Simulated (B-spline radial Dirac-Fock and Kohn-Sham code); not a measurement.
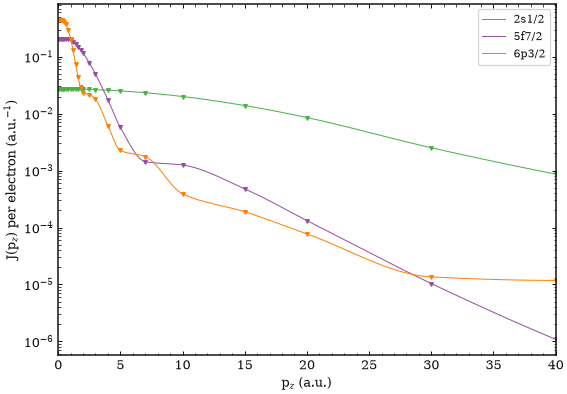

Compton profiles of the subshells 2s1/2, 5f7/2 and 6p3/2, per electron. System: Pa²⁺, configuration [Rn] 5f2 6d1, inside a Watson sphere of charge −2 and radius 1.6 Å that stands in for a crystal. Computed with a radial B-spline solver: the impulse approximation on Dirac–Fock orbitals (average of configuration). Open shells are averaged over j.

> Which of the subshells shown has the highest J(0), and what does that say?

6p3/2, J(0) = 0.448 a.u.⁻¹. J(0) is half the mean of 1/p, so of those shown it has the most weight at low momentum.
